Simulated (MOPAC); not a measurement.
## Frequency calculation of CH₃FO₂Si (part 1 of 2)

CH₃FO₂Si, SMILES O[SiH]1OC1F, computed with PM7-, closed shell, COSMO solvent dmso (MOPAC 23.2.5).

The geometry was optimised with PM7-.

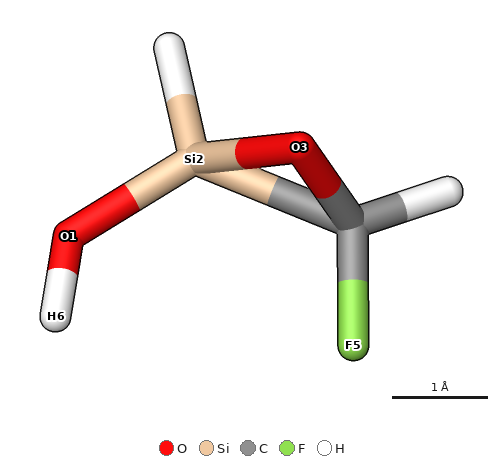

*The structure as given in the input (stick view, seen at a tilt; atoms are numbered from 1 in the order of the input).*

### Key numbers

| quantity | value |
| --- | --- |
| outcome | converged |
| heat of formation | −177.89 kcal/mol |
| basis functions | 28 |
| zero-point energy | 0.041692 hartree |
| wavenumbers, lowest and highest | 148 and 2625 cm⁻¹ |
| hardware | 1 thread of AMD EPYC (Zen 5), 64 GiB of memory available, shared host |
| peak memory | 0.11 GiB |

### Notes

MOPAC's energies along a path are heats of formation.

### Input file (run.mop)
```
PM7- EPS=46.8 FORCE THERMO(200,400,100) THREADS=1 AUX(PRECISION=6)


O -0.413293 1 1.405171 1 1.162640 1
Si 0.517859 1 0.411432 1 0.404085 1
O 0.240005 1 -1.224724 1 0.413798 1
C -0.012862 1 -0.721462 1 -0.902090 1
F -1.340765 1 -0.705396 1 -1.107692 1
H -1.392225 1 1.371064 1 1.262911 1
H 1.883936 1 0.889245 1 0.488418 1
H 0.536029 1 -1.238912 1 -1.728251 1
```

Run as:
```bash
mopac run.mop
```

### The program's output
```
MOPAC v23.2.5
PM7- CALCULATION RESULTS

 *  PM7        - The PM7 Hamiltonian to be used
 *  EPS=46.8   - USE COSMO IMPLICIT SOLVATION MODEL
 *  FORCE      - FORCE CALCULATION SPECIFIED
 *  THREADS=1  - MULTI-THREADING NOT USED
 *  AUX        - OUTPUT AUXILIARY INFORMATION
 *  THERMO     - THERMODYNAMIC QUANTITIES TO BE CALCULATED
PM7- EPS=46.8 FORCE THERMO(200,400,100) THREADS=1 AUX(PRECISION=6)

   ATOM   CHEMICAL          X               Y               Z
  NUMBER   SYMBOL      (ANGSTROMS)     (ANGSTROMS)     (ANGSTROMS)

     1       O         -0.41329300  *   1.40517100  *   1.16264000  *
     2      Si          0.51785900  *   0.41143200  *   0.40408500  *
     3       O          0.24000500  *  -1.22472400  *   0.41379800  *
     4       C         -0.01286200  *  -0.72146200  *  -0.90209000  *
     5       F         -1.34076500  *  -0.70539600  *  -1.10769200  *
     6       H         -1.39222500  *   1.37106400  *   1.26291100  *
     7       H          1.88393600  *   0.88924500  *   0.48841800  *
     8       H          0.53602900  *  -1.23891200  *  -1.72825100  *

          CARTESIAN COORDINATES

    NO.       ATOM           X           Y           Z

     1         O         -0.4133      1.4052      1.1626
     2        Si          0.5179      0.4114      0.4041
     3         O          0.2400     -1.2247      0.4138
     4         C         -0.0129     -0.7215     -0.9021
     5         F         -1.3408     -0.7054     -1.1077
     6         H         -1.3922      1.3711      1.2629
     7         H          1.8839      0.8892      0.4884
     8         H          0.5360     -1.2389     -1.7283

           Empirical Formula: C H3 O2 Si F  =     8 atoms

      MOLECULAR POINT GROUP   :   C1

      RHF CALCULATION, NO. OF DOUBLY OCCUPIED LEVELS = 15

          HEAT OF FORMATION =    -177.891296 KCALS/MOLE

          CARTESIAN COORDINATE DERIVATIVES

   NUMBER  ATOM         X            Y            Z

     1       O      0.100234    -0.025169     0.584810
     2      Si     -0.323711     0.067263    -0.258923
     3       O      0.125988     0.074524     0.077438
     4       C      0.249741    -0.125199    -0.058160
     5       F      0.012463    -0.009697    -0.034315
     6       H     -0.124979    -0.025247    -0.454460
     7       H      0.005598     0.073812     0.076964
     8       H     -0.045332    -0.030286     0.066646

 DIPOLE           X         Y         Z       TOTAL
 POINT-CHG.     1.558    -2.805     1.070     3.383
 HYBRID        -1.238     1.671    -0.015     2.080
 SUM            0.319    -1.134     1.055     1.582

          GRADIENT NORM =   0.93858

          MOLECULAR WEIGHT =   94.12

          ROTATIONAL CONSTANTS IN CM(-1)

          A =    0.25958836   B =    0.11536651   C =    0.09327140

           PRINCIPAL MOMENTS OF INERTIA IN UNITS OF 10**(-40)*GRAM-CM**2

          A =      107.8352   B =      242.6419   C =      300.1215

          ORIENTATION OF MOLECULE IN FORCE CALCULATION

    NO.       ATOM         X         Y         Z

     1          O      -1.6473   -0.6296   -0.6170
     2         Si      -0.0885   -0.6296   -0.6170
     3          O       0.7838    0.7823   -0.6170
     4          C       0.9523    0.1357    0.6488
     5          F       0.2489    0.8116    1.5730
     6          H      -2.2592   -0.0187   -0.1458
     7          H       0.3819   -1.7422   -1.4186
     8          H       2.0120   -0.0332    0.9650

    FIRST DERIVATIVES WILL BE USED IN THE CALCULATION OF SECOND DERIVATIVES

          ESTIMATED TIME TO COMPLETE CALCULATION =        0.38 SECONDS

    FOR POINT-GROUP C1   THERE ARE   1 UNIQUE SYMMETRY FUNCTIONS.

 STEP:   1 TIME =     0.02 SECS, INTEGRAL =      0.02 TIME LEFT: 172799.98
 STEP:   2 TIME =     0.00 SECS, INTEGRAL =      0.02 TIME LEFT: 172799.98
 STEP:   3 TIME =     0.01 SECS, INTEGRAL =      0.02 TIME LEFT: 172799.97
 STEP:   4 TIME =     0.00 SECS, INTEGRAL =      0.02 TIME LEFT: 172799.97
 STEP:   5 TIME =     0.00 SECS, INTEGRAL =      0.02 TIME LEFT: 172799.97
 STEP:   6 TIME =     0.01 SECS, INTEGRAL =      0.03 TIME LEFT: 172799.96
 STEP:   7 TIME =     0.01 SECS, INTEGRAL =      0.04 TIME LEFT: 172799.95
 STEP:   8 TIME =     0.01 SECS, INTEGRAL =      0.05 TIME LEFT: 172799.95
 STEP:   9 TIME =     0.01 SECS, INTEGRAL =      0.05 TIME LEFT: 172799.94
 STEP:  10 TIME =     0.01 SECS, INTEGRAL =      0.06 TIME LEFT: 172799.93
 STEP:  11 TIME =     0.01 SECS, INTEGRAL =      0.07 TIME LEFT: 172799.92
 STEP:  12 TIME =     0.01 SECS, INTEGRAL =      0.08 TIME LEFT: 172799.91
 STEP:  13 TIME =     0.01 SECS, INTEGRAL =      0.09 TIME LEFT: 172799.91
 STEP:  14 TIME =     0.01 SECS, INTEGRAL =      0.09 TIME LEFT: 172799.90
 STEP:  15 TIME =     0.01 SECS, INTEGRAL =      0.10 TIME LEFT: 172799.89
 STEP:  16 TIME =     0.01 SECS, INTEGRAL =      0.11 TIME LEFT: 172799.88
 STEP:  17 TIME =     0.01 SECS, INTEGRAL =      0.12 TIME LEFT: 172799.88
 STEP:  18 TIME =     0.01 SECS, INTEGRAL =      0.12 TIME LEFT: 172799.87
 STEP:  19 TIME =     0.01 SECS, INTEGRAL =      0.13 TIME LEFT: 172799.86
 STEP:  20 TIME =     0.01 SECS, INTEGRAL =      0.14 TIME LEFT: 172799.85
 STEP:  21 TIME =     0.00 SECS, INTEGRAL =      0.14 TIME LEFT: 172799.85
 STEP:  22 TIME =     0.00 SECS, INTEGRAL =      0.14 TIME LEFT: 172799.85
 STEP:  23 TIME =     0.00 SECS, INTEGRAL =      0.14 TIME LEFT: 172799.85
 STEP:  24 TIME =     0.01 SECS, INTEGRAL =      0.15 TIME LEFT: 172799.84

(To convert to Hartree/Bohr^2, multiply by (10^(-21) x N x a0^2)/(4.184 x 627.51) =  0.0642)

           FORCE MATRIX IN MILLIDYNES/ANGSTROM

                  O  1      Si  2       O  3       C  4       F  5       H  6
 ------------------------------------------------------------------------------
     O    1   6.699988
    Si    2   3.975443  10.205368
     O    3   0.364247   3.964330   7.003294
     C    4   0.283794   2.823282   3.830977  12.123573
     F    5   0.098561   0.620132   1.105130   7.138268   8.692576
     H    6   3.276699   0.945380   0.088215   0.062170   0.025043   3.933940
     H    7   0.242206   2.972731   0.202353   0.157967   0.018636   0.029428
     H    8   0.091581   0.383225   0.594382   3.148894   0.784507   0.022754

                  H  7       H  8
 ------------------------------
     H    7   3.150335
     H    8   0.018061   3.943780

          HEAT OF FORMATION =    -177.891296 KCALS/MOLE

          ZERO POINT ENERGY      26.162 KCAL/MOL

           NORMAL COORDINATE ANALYSIS (Total motion = 1 Angstrom)

   Root No.       1         2         3         4         5         6         7         8

                 1 A       2 A       3 A       4 A       5 A       6 A       7 A       8 A

                 148.0     240.6     289.6     339.2     478.6     587.0     633.3     726.0

           1    0.0355   -0.0218    0.0053   -0.0347   -0.0103   -0.0581   -0.0426   -0.0018
           2    0.0704   -0.0801    0.0644   -0.0404   -0.0104   -0.0069   -0.0047    0.0064
           3    0.1687    0.0259   -0.0612   -0.0408    0.0114   -0.0101    0.0082    0.0028
           4    0.0397   -0.0233    0.0053   -0.0367   -0.0037   -0.0188   -0.0096   -0.0091
           5    0.0017    0.0498   -0.0278    0.0602    0.0094   -0.0491   -0.0284   -0.0508
           6   -0.0312   -0.0386    0.0191    0.0874   -0.0362   -0.0225   -0.0437    0.0463
           7    0.0552    0.0822   -0.0208    0.0734    0.0869    0.0402    0.0280    0.0638
           8   -0.0085   -0.0121   -0.0052    0.0097   -0.0490   -0.0161    0.0556    0.0871
           9   -0.0241    0.0313    0.0012   -0.0321   -0.1293    0.0507    0.0722   -0.0119
          10    0.0047   -0.0269    0.0082    0.0963   -0.0748    0.0833    0.0199   -0.0829
          11   -0.0039   -0.0477    0.0118    0.0308    0.1117    0.1005    0.0300    0.0105
          12   -0.0144    0.0272   -0.0039   -0.0335   -0.0128    0.0023   -0.0238   -0.0809
          13   -0.1405    0.0081   -0.0014   -0.0372   -0.0067   -0.0103    0.0050    0.0084
          14   -0.0613    0.0487    0.0059   -0.0794   -0.0273    0.0065   -0.0013   -0.0102
          15   -0.0777   -0.0144   -0.0058   -0.0533    0.1473    0.0159   -0.0169    0.0013
          16    0.1299   -0.0676    0.0082   -0.1401   -0.0014    0.0048    0.0603    0.0114
          17    0.1000   -0.2298   -0.4568   -0.1357   -0.0703    0.0733    0.0417    0.0464
          18    0.2500    0.1578    0.6142   -0.0580    0.0983   -0.0270    0.0985   -0.0213
          19   -0.0683   -0.0113    0.0064    0.0052   -0.0292   -0.0814    0.1177    0.2234
          20    0.0159    0.1140    0.0115   -0.0081   -0.1636    0.1606   -0.3100    0.2037
          21   -0.1080   -0.1242   -0.0326    0.1988    0.1903   -0.3446    0.4264   -0.1689
          22   -0.0137   -0.0614    0.0119    0.0951   -0.0638    0.0849   -0.0110   -0.1368
          23    0.0552   -0.1590    0.0285    0.0847    0.0993    0.1782   -0.0809   -0.2515
          24    0.0662    0.0810   -0.0060   -0.0146   -0.0314    0.0269    0.0204   -0.0143

   Root No.       9        10        11        12        13        14        15        16

                 9 A      10 A      11 A      12 A      13 A      14 A      15 A      16 A

                 770.8     809.0     974.9    1002.3    1126.1    1242.2    1366.1    2332.0

           1   -0.0088    0.1509    0.0917    0.0012    0.0283   -0.0003    0.0105   -0.0003
           2    0.0175    0.0407   -0.0431   -0.0011   -0.0014   -0.0005   -0.0008   -0.0003
           3    0.0144    0.0344   -0.0327   -0.0008   -0.0034   -0.0001    0.0003   -0.0002
           4   -0.0189   -0.0791   -0.0662   -0.0159   -0.0600    0.0014   -0.0192    0.0108
           5    0.0112   -0.0209    0.0184   -0.0136   -0.0443    0.0085   -0.0159   -0.0256
           6   -0.0163   -0.0224    0.0098    0.0010   -0.0192    0.0033   -0.0078   -0.0182
           7   -0.0203    0.0088    0.0004    0.0497    0.0074   -0.0109    0.0154    0.0005
           8   -0.0600   -0.0123   -0.0246    0.0383    0.1176   -0.0148    0.0277    0.0011
           9   -0.0068    0.0460    0.0214    0.0142   -0.1171    0.0131   -0.0259   -0.0010
          10    0.0238    0.0066   -0.0008   -0.0630    0.1129   -0.0581   -0.1306    0.0001
          11    0.0047    0.0413    0.0234   -0.0885   -0.0824    0.0269    0.1581   -0.0024
          12    0.0187   -0.0348   -0.0259    0.0008    0.1238   -0.0313    0.2920   -0.0002
          13   -0.0020   -0.0010   -0.0023    0.0091   -0.0188    0.0547    0.0883   -0.0003
          14   -0.0011    0.0000   -0.0015    0.0100    0.0195   -0.0343   -0.0953    0.0006
          15    0.0004    0.0012    0.0001   -0.0020    0.0299   -0.0341   -0.1335    0.0006
          16    0.0036   -0.3584    0.5039    0.0161    0.0493    0.0050    0.0166   -0.0007
          17    0.0310   -0.3273    0.3049    0.0156    0.0282    0.0048   -0.0012   -0.0057
          18    0.0184   -0.2694    0.2482    0.0228    0.0261    0.0030    0.0061   -0.0049
          19    0.7025   -0.0296   -0.0608    0.0432    0.0438   -0.0013   -0.0166   -0.3082
          20    0.2418   -0.0450    0.0307   -0.0083   -0.0172    0.0073    0.0139    0.7223
          21    0.0928    0.0392    0.0038    0.0187   -0.0094    0.0078   -0.0314    0.5215
          22    0.0362   -0.0043   -0.0075    0.1542    0.0196   -0.2052    0.0148    0.0109
          23    0.0553    0.0093   -0.0236    0.6465   -0.0082    0.3233   -0.0834    0.0014
          24   -0.0073   -0.0272   -0.0394   -0.2520    0.3903    0.7082   -0.3122    0.0024

   Root No.      17        18

                17 A      18 A

                2609.8    2625.4

           1   -0.0094   -0.0247
           2    0.0085    0.0208
           3    0.0067    0.0160
           4   -0.0024   -0.0030
           5    0.0006    0.0010
           6    0.0001    0.0014
           7   -0.0008    0.0011
           8    0.0006    0.0007
           9   -0.0014    0.0003
          10   -0.0458    0.0194
          11    0.0079   -0.0045
          12   -0.0130    0.0053
          13   -0.0020    0.0008
          14    0.0008   -0.0001
          15    0.0005    0.0000
          16    0.1935    0.4676
          17   -0.1528   -0.3707
          18   -0.1183   -0.2862
          19    0.0030    0.0012
          20   -0.0048    0.0025
          21   -0.0048    0.0010
          22    0.6146   -0.2572
          23   -0.1133    0.0522
          24    0.1794   -0.0752

           MASS-WEIGHTED COORDINATE ANALYSIS (NORMAL COORDINATES)

   Root No.       1         2         3         4         5         6         7         8

                 1 A       2 A       3 A       4 A       5 A       6 A       7 A       8 A

                 148.0     240.6     289.6     339.2     478.6     587.0     633.3     726.0

           1    0.1216   -0.1108    0.0244   -0.1412   -0.0374   -0.2928   -0.2201   -0.0086
           2    0.2411   -0.4079    0.2947   -0.1645   -0.0378   -0.0347   -0.0242    0.0308
           3    0.5779    0.1320   -0.2802   -0.1660    0.0413   -0.0508    0.0425    0.0133
           4    0.1800   -0.1576    0.0320   -0.1980   -0.0178   -0.1252   -0.0655   -0.0576
           5    0.0078    0.3361   -0.1686    0.3247    0.0451   -0.3275   -0.1946   -0.3225
           6   -0.1415   -0.2603    0.1160    0.4714   -0.1741   -0.1504   -0.2992    0.2938
           7    0.1889    0.4188   -0.0952    0.2990    0.3156    0.2026    0.1448    0.3055
           8   -0.0290   -0.0616   -0.0236    0.0395   -0.1781   -0.0813    0.2874    0.4174
           9   -0.0824    0.1593    0.0053   -0.1309   -0.4699    0.2555    0.3729   -0.0569
          10    0.0139   -0.1189    0.0326    0.3399   -0.2354    0.3636    0.0891   -0.3442
          11   -0.0116   -0.2104    0.0469    0.1087    0.3517    0.4387    0.1344    0.0435
          12   -0.0428    0.1199   -0.0155   -0.1183   -0.0403    0.0101   -0.1066   -0.3359
          13   -0.5244    0.0448   -0.0069   -0.1651   -0.0267   -0.0564    0.0280    0.0441
          14   -0.2288    0.2704    0.0293   -0.3525   -0.1080    0.0358   -0.0075   -0.0534
          15   -0.2898   -0.0800   -0.0288   -0.2363    0.5830    0.0874   -0.0954    0.0066
          16    0.1116   -0.0865    0.0094   -0.1432   -0.0013    0.0060    0.0782    0.0137
          17    0.0859   -0.2939   -0.5247   -0.1387   -0.0641    0.0928    0.0540    0.0559
          18    0.2149    0.2018    0.7056   -0.0593    0.0897   -0.0341    0.1277   -0.0256
          19   -0.0587   -0.0144    0.0074    0.0053   -0.0266   -0.1029    0.1525    0.2687
          20    0.0136    0.1458    0.0132   -0.0083   -0.1492    0.2031   -0.4019    0.2450
          21   -0.0928   -0.1588   -0.0374    0.2032    0.1735   -0.4359    0.5527   -0.2031
          22   -0.0117   -0.0785    0.0136    0.0972   -0.0582    0.1074   -0.0143   -0.1645
          23    0.0475   -0.2034    0.0328    0.0866    0.0906    0.2253   -0.1048   -0.3025
          24    0.0569    0.1036   -0.0069   -0.0149   -0.0287    0.0340    0.0264   -0.0172

   Root No.       9        10        11        12        13        14        15        16

                 9 A      10 A      11 A      12 A      13 A      14 A      15 A      16 A

                 770.8     809.0     974.9    1002.3    1126.1    1242.2    1366.1    2332.0
```

Cost: the MOPAC run behind this (8 atoms in its input) took 0.22 s of wall time on one thread of AMD EPYC 9R45 (Zen 5). The machine was shared with other jobs, which can slow a run.
